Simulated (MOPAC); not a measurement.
## SnH$_{4}$S$_{2}$: geometry relaxation (part 1 of 2)

The run: geometry relaxation of SnH$_{4}$S$_{2}$. Method and program: PM7-, closed shell (MOPAC 23.2.5).

The atoms were displaced at random from an optimised geometry.

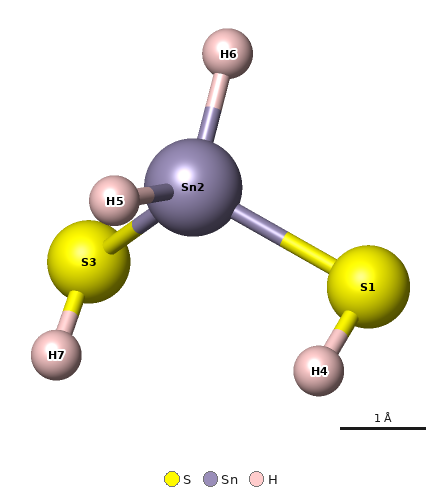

*The starting structure (ball-and-stick view, seen at a tilt; atoms are numbered from 1 in the order of the input). Sticks mark near contacts.*

Bond lengths as drawn: H–S 1.34 to 1.38 Å, H–Sn 1.69 to 1.71 Å and S–Sn 2.38 to 2.41 Å.

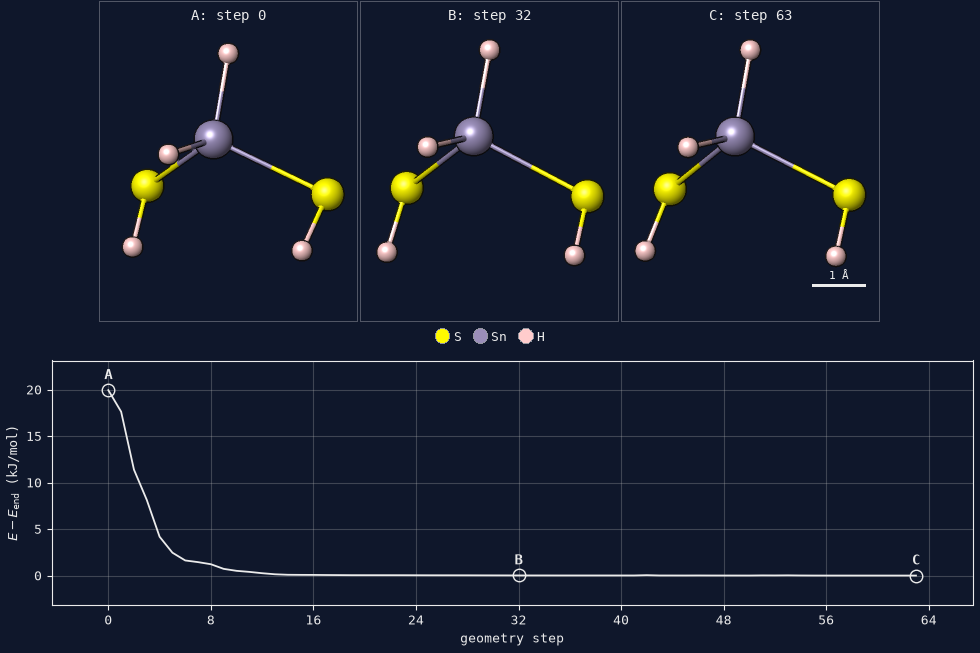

*Frames of the relaxation (ball-and-stick view, seen at a tilt) above the curves, on which the letters mark them (steps are counted from 0).*

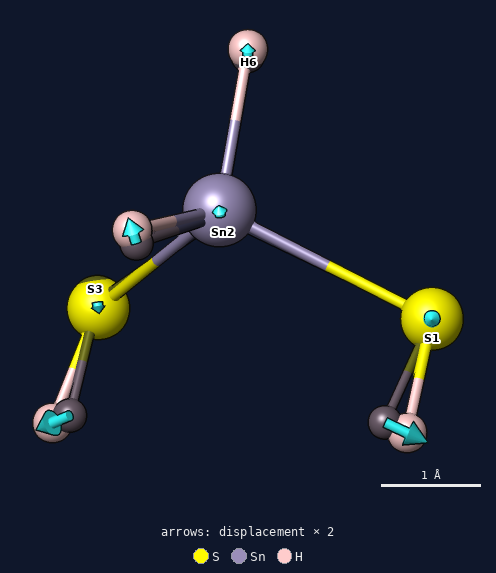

*Start (faint) and end (solid) with the displacements as teal arrows, magnified 2 times (ball-and-stick view, seen at a tilt). The two geometries are laid on each other by the best rigid fit.*

Over 63 geometry steps the energy falls by 19.9 kJ/mol. Largest force component: 1 eV/Å at the start, 0.00021 eV/Å at the end. The atom that moves furthest after the best rigid fit is H4 (0.25 Å). By element the largest moves are H 0.25 Å, S 0.08 Å, Sn 0.07 Å. Among the contacts that change: Sn2–S3 2.385 → 2.442 Å, S1–Sn2 2.406 → 2.442 Å, S1–H4 1.378 → 1.343 Å, Sn2–H6 1.692 → 1.708 Å. Among the angles that change: Sn2–S1–H4 93.3° → 105.5°, Sn2–S3–H7 94.1° → 105.5°, S1–Sn2–S3 111.6° → 109.3°. (Atoms are counted from 1 in the order of the input.)

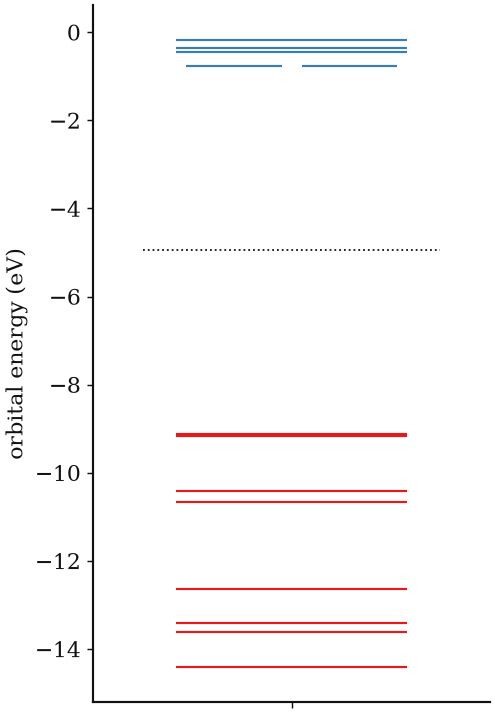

*Orbital energies near the frontier; the dotted line parts filled from empty levels, and levels within 0.02 eV of each other stand side by side.*

Highest filled −9.12 eV, lowest empty −0.77 eV, 8.35 eV apart.

The input that produced these results follows, with the program's output.

### Input (job.mop)
```
GRADIENTS CYCLES=300 PRECISE DISP GNORM=0.01 PM7- AUX(PRECISION=6) THREADS=1
H4S2Sn optimise
[SH][SnH2][SH]
S     -2.027224    -0.498077    -0.496606
Sn    -0.053561     0.566784     0.373611
S      1.561199    -1.033586     1.093232
H     -1.484471    -0.654041    -1.753316
H      0.627467     1.532663    -0.862956
H     -0.531100     1.396801     1.768234
H      1.930884    -1.365382    -0.154515
```

Run as:
```bash
mopac job.mop
```

### The program's output
```
MOPAC v23.2.5
PM7- CALCULATION RESULTS

 *  PM7        - The PM7 Hamiltonian to be used
 *  PRECISE    - TIGHTER CRITERIA TO BE USED
 *  THREADS=1  - MULTI-THREADING NOT USED
 *  CYCLES=    - DO A MAXIMUM OF 300 STEPS
 *  GNORM      - EXIT WHEN GRADIENT NORM DROPS BELOW 0.010
 *  AUX        - OUTPUT AUXILIARY INFORMATION
 *  GRADIENTS  - ALL GRADIENTS TO BE PRINTED
 *  DISP       - PRINT DISPERSION AND HYDROGEN BOND ENERGIES
GRADIENTS CYCLES=300 PRECISE DISP GNORM=0.01 PM7- AUX(PRECISION=6) THREADS=1
 H4S2Sn optimise
 [SH][SnH2][SH]
   ATOM   CHEMICAL          X               Y               Z
  NUMBER   SYMBOL      (ANGSTROMS)     (ANGSTROMS)     (ANGSTROMS)

     1       S         -2.02722400  *  -0.49807700  *  -0.49660600  *
     2      Sn         -0.05356100  *   0.56678400  *   0.37361100  *
     3       S          1.56119900  *  -1.03358600  *   1.09323200  *
     4       H         -1.48447100  *  -0.65404100  *  -1.75331600  *
     5       H          0.62746700  *   1.53266300  *  -0.86295600  *
     6       H         -0.53110000  *   1.39680100  *   1.76823400  *
     7       H          1.93088400  *  -1.36538200  *  -0.15451500  *

          CARTESIAN COORDINATES

    NO.       ATOM           X           Y           Z

     1         S         -2.0272     -0.4981     -0.4966
     2        Sn         -0.0536      0.5668      0.3736
     3         S          1.5612     -1.0336      1.0932
     4         H         -1.4845     -0.6540     -1.7533
     5         H          0.6275      1.5327     -0.8630
     6         H         -0.5311      1.3968      1.7682
     7         H          1.9309     -1.3654     -0.1545

           Empirical Formula: H4 S2 Sn  =     7 atoms

      MOLECULAR POINT GROUP   :   C1

      RHF CALCULATION, NO. OF DOUBLY OCCUPIED LEVELS = 10

          Geometry optimization using EF

 ALL CONVERGERS ARE NOW FORCED ON
 SHIFT=10, PULAY ON, CAMP-KING ON
 AND ITERATION COUNTER RESET

          DIAGONAL MATRIX USED AS START HESSIAN

 CYCLE:     1 TIME:   0.242 TIME LEFT:  2.00D  GRAD.:    46.226 HEAT: -6.858399
 CYCLE:     2 TIME:   0.008 TIME LEFT:  2.00D  GRAD.:    48.073 HEAT: -7.411919
 CYCLE:     3 TIME:   0.000 TIME LEFT:  2.00D  GRAD.:    27.939 HEAT: -8.902084

 ALL CONVERGERS ARE NOW FORCED ON
 SHIFT=10, PULAY ON, CAMP-KING ON
 AND ITERATION COUNTER RESET

 CYCLE:     4 TIME:   0.242 TIME LEFT:  2.00D  GRAD.:    23.800 HEAT: -9.680630
 CYCLE:     5 TIME:   0.000 TIME LEFT:  2.00D  GRAD.:    31.268 HEAT: -10.62741
 CYCLE:     6 TIME:   0.008 TIME LEFT:  2.00D  GRAD.:    19.583 HEAT: -11.03751
 CYCLE:     7 TIME:   0.000 TIME LEFT:  2.00D  GRAD.:     8.468 HEAT: -11.23730
 CYCLE:     8 TIME:   0.008 TIME LEFT:  2.00D  GRAD.:     5.711 HEAT: -11.28024
 CYCLE:     9 TIME:   0.000 TIME LEFT:  2.00D  GRAD.:     4.949 HEAT: -11.33412
 CYCLE:    10 TIME:   0.008 TIME LEFT:  2.00D  GRAD.:     4.141 HEAT: -11.45380
 CYCLE:    11 TIME:   0.000 TIME LEFT:  2.00D  GRAD.:     3.466 HEAT: -11.50414

 ALL CONVERGERS ARE NOW FORCED ON
 SHIFT=10, PULAY ON, CAMP-KING ON
 AND ITERATION COUNTER RESET

 CYCLE:    12 TIME:   0.242 TIME LEFT:  2.00D  GRAD.:     3.275 HEAT: -11.53122
 CYCLE:    13 TIME:   0.008 TIME LEFT:  2.00D  GRAD.:     3.632 HEAT: -11.56519
 CYCLE:    14 TIME:   0.000 TIME LEFT:  2.00D  GRAD.:     2.860 HEAT: -11.59268
 CYCLE:    15 TIME:   0.008 TIME LEFT:  2.00D  GRAD.:     0.984 HEAT: -11.60553

 ALL CONVERGERS ARE NOW FORCED ON
 SHIFT=10, PULAY ON, CAMP-KING ON
 AND ITERATION COUNTER RESET

 CYCLE:    16 TIME:   0.242 TIME LEFT:  2.00D  GRAD.:     0.781 HEAT: -11.60804
 CYCLE:    17 TIME:   0.008 TIME LEFT:  2.00D  GRAD.:     0.749 HEAT: -11.60919
 CYCLE:    18 TIME:   0.000 TIME LEFT:  2.00D  GRAD.:     0.877 HEAT: -11.61172
 CYCLE:    19 TIME:   0.000 TIME LEFT:  2.00D  GRAD.:     0.756 HEAT: -11.61379

 ALL CONVERGERS ARE NOW FORCED ON
 SHIFT=10, PULAY ON, CAMP-KING ON
 AND ITERATION COUNTER RESET

 CYCLE:    20 TIME:   0.250 TIME LEFT:  2.00D  GRAD.:     0.282 HEAT: -11.61579
 CYCLE:    21 TIME:   0.000 TIME LEFT:  2.00D  GRAD.:     0.192 HEAT: -11.61611
 CYCLE:    22 TIME:   0.008 TIME LEFT:  2.00D  GRAD.:     0.179 HEAT: -11.61616

 ALL CONVERGERS ARE NOW FORCED ON
 SHIFT=10, PULAY ON, CAMP-KING ON
 AND ITERATION COUNTER RESET

 CYCLE:    23 TIME:   0.242 TIME LEFT:  2.00D  GRAD.:     0.220 HEAT: -11.61644
 CYCLE:    24 TIME:   0.000 TIME LEFT:  2.00D  GRAD.:     0.275 HEAT: -11.61675
 CYCLE:    25 TIME:   0.008 TIME LEFT:  2.00D  GRAD.:     0.402 HEAT: -11.61784

 ALL CONVERGERS ARE NOW FORCED ON
 SHIFT=10, PULAY ON, CAMP-KING ON
 AND ITERATION COUNTER RESET

 CYCLE:    26 TIME:   0.242 TIME LEFT:  2.00D  GRAD.:     0.363 HEAT: -11.61858
 CYCLE:    27 TIME:   0.008 TIME LEFT:  2.00D  GRAD.:     0.368 HEAT: -11.61895

 ALL CONVERGERS ARE NOW FORCED ON
 SHIFT=10, PULAY ON, CAMP-KING ON
 AND ITERATION COUNTER RESET

 CYCLE:    28 TIME:   0.242 TIME LEFT:  2.00D  GRAD.:     0.328 HEAT: -11.61913
 CYCLE:    29 TIME:   0.000 TIME LEFT:  2.00D  GRAD.:     0.242 HEAT: -11.61956
 CYCLE:    30 TIME:   0.008 TIME LEFT:  2.00D  GRAD.:     0.278 HEAT: -11.62054

 ALL CONVERGERS ARE NOW FORCED ON
 SHIFT=10, PULAY ON, CAMP-KING ON
 AND ITERATION COUNTER RESET

 CYCLE:    31 TIME:   0.242 TIME LEFT:  2.00D  GRAD.:     0.310 HEAT: -11.62126
 CYCLE:    32 TIME:   0.008 TIME LEFT:  2.00D  GRAD.:     0.965 HEAT: -11.62168
 CYCLE:    33 TIME:   0.000 TIME LEFT:  2.00D  GRAD.:     0.333 HEAT: -11.62249

 ALL CONVERGERS ARE NOW FORCED ON
 SHIFT=10, PULAY ON, CAMP-KING ON
 AND ITERATION COUNTER RESET

 CYCLE:    34 TIME:   0.250 TIME LEFT:  2.00D  GRAD.:     0.316 HEAT: -11.62258
 CYCLE:    35 TIME:   0.000 TIME LEFT:  2.00D  GRAD.:     0.349 HEAT: -11.62284

 ALL CONVERGERS ARE NOW FORCED ON
 SHIFT=10, PULAY ON, CAMP-KING ON
 AND ITERATION COUNTER RESET

 CYCLE:    36 TIME:   0.242 TIME LEFT:  2.00D  GRAD.:     0.248 HEAT: -11.62321
 CYCLE:    37 TIME:   0.008 TIME LEFT:  2.00D  GRAD.:     0.094 HEAT: -11.62330

 ALL CONVERGERS ARE NOW FORCED ON
 SHIFT=10, PULAY ON, CAMP-KING ON
 AND ITERATION COUNTER RESET

 CYCLE:    38 TIME:   0.242 TIME LEFT:  2.00D  GRAD.:     0.046 HEAT: -11.62332
 CYCLE:    39 TIME:   0.000 TIME LEFT:  2.00D  GRAD.:     0.044 HEAT: -11.62332
 CYCLE:    40 TIME:   0.008 TIME LEFT:  2.00D  GRAD.:     0.052 HEAT: -11.62334
 CYCLE:    41 TIME:   0.000 TIME LEFT:  2.00D  GRAD.:     0.077 HEAT: -11.62336

 ALL CONVERGERS ARE NOW FORCED ON
 SHIFT=10, PULAY ON, CAMP-KING ON
 AND ITERATION COUNTER RESET

 CYCLE:    42 TIME:   0.250 TIME LEFT:  2.00D  GRAD.:     0.112 HEAT: -11.62347

 ALL CONVERGERS ARE NOW FORCED ON
 SHIFT=10, PULAY ON, CAMP-KING ON
 AND ITERATION COUNTER RESET

 CYCLE:    43 TIME:   0.250 TIME LEFT:  2.00D  GRAD.:     3.452 HEAT: -11.61561

 ALL CONVERGERS ARE NOW FORCED ON
 SHIFT=10, PULAY ON, CAMP-KING ON
 AND ITERATION COUNTER RESET

 CYCLE:    44 TIME:   0.242 TIME LEFT:  2.00D  GRAD.:     0.220 HEAT: -11.62367
 CYCLE:    45 TIME:   0.000 TIME LEFT:  2.00D  GRAD.:     0.205 HEAT: -11.62379
 CYCLE:    46 TIME:   0.008 TIME LEFT:  2.00D  GRAD.:     0.499 HEAT: -11.62427
 CYCLE:    47 TIME:   0.000 TIME LEFT:  2.00D  GRAD.:     2.001 HEAT: -11.62320

 ALL CONVERGERS ARE NOW FORCED ON
 SHIFT=10, PULAY ON, CAMP-KING ON
 AND ITERATION COUNTER RESET

 CYCLE:    48 TIME:   0.242 TIME LEFT:  2.00D  GRAD.:     0.265 HEAT: -11.62425
 CYCLE:    49 TIME:   0.008 TIME LEFT:  2.00D  GRAD.:     0.192 HEAT: -11.62455
 CYCLE:    50 TIME:   0.000 TIME LEFT:  2.00D  GRAD.:     0.239 HEAT: -11.62476

 ALL CONVERGERS ARE NOW FORCED ON
 SHIFT=10, PULAY ON, CAMP-KING ON
 AND ITERATION COUNTER RESET

 CYCLE:    51 TIME:   0.242 TIME LEFT:  2.00D  GRAD.:     0.419 HEAT: -11.62500

 ALL CONVERGERS ARE NOW FORCED ON
 SHIFT=10, PULAY ON, CAMP-KING ON
 AND ITERATION COUNTER RESET

 CYCLE:    52 TIME:   0.250 TIME LEFT:  2.00D  GRAD.:     2.776 HEAT: -11.62170
 CYCLE:    53 TIME:   0.000 TIME LEFT:  2.00D  GRAD.:     0.670 HEAT: -11.62278

 ALL CONVERGERS ARE NOW FORCED ON
 SHIFT=10, PULAY ON, CAMP-KING ON
 AND ITERATION COUNTER RESET

 CYCLE:    54 TIME:   0.242 TIME LEFT:  2.00D  GRAD.:     3.019 HEAT: -11.62034
 CYCLE:    55 TIME:   0.008 TIME LEFT:  2.00D  GRAD.:     1.620 HEAT: -11.62371

 ALL CONVERGERS ARE NOW FORCED ON
 SHIFT=10, PULAY ON, CAMP-KING ON
 AND ITERATION COUNTER RESET

 CYCLE:    56 TIME:   0.242 TIME LEFT:  2.00D  GRAD.:     0.741 HEAT: -11.62511
 CYCLE:    57 TIME:   0.000 TIME LEFT:  2.00D  GRAD.:     0.266 HEAT: -11.62544

 ALL CONVERGERS ARE NOW FORCED ON
 SHIFT=10, PULAY ON, CAMP-KING ON
 AND ITERATION COUNTER RESET

 CYCLE:    58 TIME:   0.242 TIME LEFT:  2.00D  GRAD.:     0.113 HEAT: -11.62546
 CYCLE:    59 TIME:   0.008 TIME LEFT:  2.00D  GRAD.:     0.111 HEAT: -11.62549
 CYCLE:    60 TIME:   0.000 TIME LEFT:  2.00D  GRAD.:     0.098 HEAT: -11.62552
 CYCLE:    61 TIME:   0.008 TIME LEFT:  2.00D  GRAD.:     0.162 HEAT: -11.62561

 ALL CONVERGERS ARE NOW FORCED ON
 SHIFT=10, PULAY ON, CAMP-KING ON
 AND ITERATION COUNTER RESET

 CYCLE:    62 TIME:   0.234 TIME LEFT:  2.00D  GRAD.:     0.088 HEAT: -11.62561
 CYCLE:    63 TIME:   0.008 TIME LEFT:  2.00D  GRAD.:     0.033 HEAT: -11.62563
 CYCLE:    64 TIME:   0.000 TIME LEFT:  2.00D  GRAD.:     0.010 HEAT: -11.62563

     GRADIENT =  0.00989 IS LESS THAN CUTOFF =  0.01000

 -------------------------------------------------------------------------------
 GRADIENTS CYCLES=300 PRECISE DISP GNORM=0.01 PM7- AUX(PRECISION=6) THREADS=1
 H4S2Sn optimise
 [SH][SnH2][SH]

     GEOMETRY OPTIMISED USING EIGENVECTOR FOLLOWING (EF).
     SCF FIELD WAS ACHIEVED

                              PM7- CALCULATION

          FINAL HEAT OF FORMATION =        -11.62563 KCAL/MOL =     -48.64164 KJ/MOL

          TOTAL ENERGY            =     -11485.04800 KCAL/MOL = ELECTRONIC ENERGY + CORE-CORE REPULSION
          ENERGY OF ATOMS         =      11473.42237 KCAL/MOL
                              SUM =        -11.62563 KCAL/MOL
          DISPERSION ENERGY       =          0.00000 KCAL/MOL
                              SUM =        -11.62563 KCAL/MOL = FINAL HEAT OF FORMATION

          TOTAL ENERGY            =       -498.03882 EV
          ELECTRONIC ENERGY       =      -1187.77471 EV
          CORE-CORE REPULSION     =        689.73589 EV
          COSMO AREA              =        134.31 SQUARE ANGSTROMS
          COSMO VOLUME            =        127.28 CUBIC ANGSTROMS

          GRADIENT NORM           =          0.00989          =       0.00374 PER ATOM
          IONIZATION POTENTIAL    =          9.119316 EV
          HOMO LUMO ENERGIES (EV) =         -9.119 -0.775
          NO. OF FILLED LEVELS    =         10
          MOLECULAR WEIGHT        =        186.8416         POINT GROUP:  Cs

          MOLECULAR DIMENSIONS (Angstroms)

            Atom       Atom       Distance
            H     7    H     6     4.40956
            H     4    S     3     4.23278
            S     1    H     5     2.94843
```

The MOPAC run behind this (7 atoms in its input) needed 5.7 s of wall time on one thread of Arm Neoverse V2. The host was shared with other jobs.
